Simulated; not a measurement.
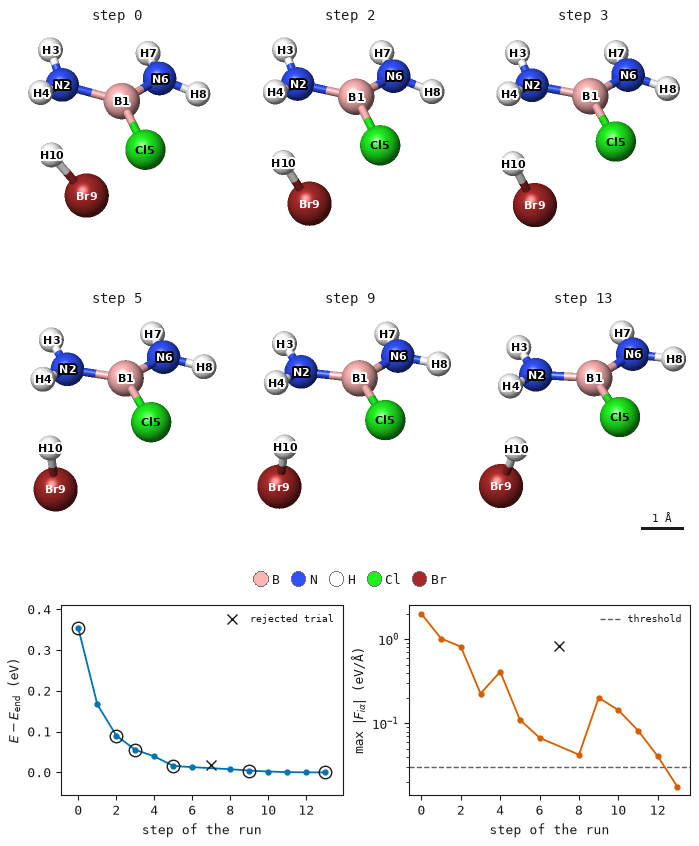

Frames of a relaxation of BN2H5BrCl, marked on the history of the run. A ball-and-stick model, seen from a free direction.

The run was meant to prepare an end point of a later path (reaction) calculation, from a guessed geometry; whether the relaxed structure still is that end point isn't judged here.

Theory: RHF/def2-SVP. Settings: no spin polarisation; force threshold 0.03 eV/Å; at most 50 steps.

> What happens along the run?

The largest move after the best rigid fit is that of Br9, 1.31 Å. Largest moves by element: Br 1.31 Å, H 0.61 Å, Cl 0.52 Å, N 0.29 Å, B 0.24 Å. Near-neighbour distances that change, for instance: Br9–H10 1.489 → 1.415 Å, B1–N2 1.486 → 1.418 Å, B1–Cl5 1.793 → 1.801 Å, B1–N6 1.394 → 1.399 Å. Among the angles between lasting bonds that change: B1–N2–H3 119.0° → 121.4°, B1–N2–H4 118.3° → 120.4°. After 12 accepted moves (13 points after the start) the energy has fallen by 0.354 eV. The largest force component goes from 2 to 0.018 eV/Å. The line search rejected the trial step at point 7 of the run, counted from 0. From step 0 to 2: Br9 moves most (0.39 Å), energy −0.263 eV. From step 2 to 3: Br9 moves most (0.20 Å), energy −0.035 eV. From step 3 to 5: Br9 moves most (0.32 Å), energy −0.040 eV. From step 5 to 9: Br9 moves most (0.22 Å), energy −0.011 eV. From step 9 to 13: Br9 moves most (0.26 Å), energy −0.004 eV.

```json
{"step": "0", "E − E(0), eV": "0.0000", "largest force component, eV/Å": "2.0006", "note": ""}
{"step": "1", "E − E(0), eV": "-0.1868", "largest force component, eV/Å": "1.0187", "note": ""}
{"step": "2", "E − E(0), eV": "-0.2633", "largest force component, eV/Å": "0.8166", "note": ""}
{"step": "3", "E − E(0), eV": "-0.2982", "largest force component, eV/Å": "0.2261", "note": ""}
{"step": "4", "E − E(0), eV": "-0.3143", "largest force component, eV/Å": "0.4113", "note": ""}
{"step": "5", "E − E(0), eV": "-0.3377", "largest force component, eV/Å": "0.1103", "note": ""}
{"step": "6", "E − E(0), eV": "-0.3408", "largest force component, eV/Å": "0.0674", "note": ""}
{"step": "7", "E − E(0), eV": "-0.3346", "largest force component, eV/Å": "0.8339", "note": "rejected"}
{"step": "8", "E − E(0), eV": "-0.3458", "largest force component, eV/Å": "0.0424", "note": ""}
{"step": "9", "E − E(0), eV": "-0.3492", "largest force component, eV/Å": "0.2017", "note": ""}
{"step": "10", "E − E(0), eV": "-0.3515", "largest force component, eV/Å": "0.1440", "note": ""}
{"step": "11", "E − E(0), eV": "-0.3530", "largest force component, eV/Å": "0.0822", "note": ""}
{"step": "12", "E − E(0), eV": "-0.3535", "largest force component, eV/Å": "0.0406", "note": ""}
{"step": "13", "E − E(0), eV": "-0.3537", "largest force component, eV/Å": "0.0176", "note": ""}
```

Limits of the set-up: the start holds two separate molecules, 2.3 Å apart at their closest, whose relative position is a soft coordinate and is computed without a dispersion correction; Hartree-Fock leaves out electron correlation.

The run behind this (10 atoms in its input) needed 19 s of wall time on 2 threads of Intel Xeon 6975P-C (Granite Rapids), with a peak memory of 0.3 GiB. Command: `dft run input.yaml --threads 2 --pin off --max-ram 3072MiB --backend cpu --events-out ev --progress --plain --runs-dir out`. The host was shared, so the time is rough. The program was a development build.
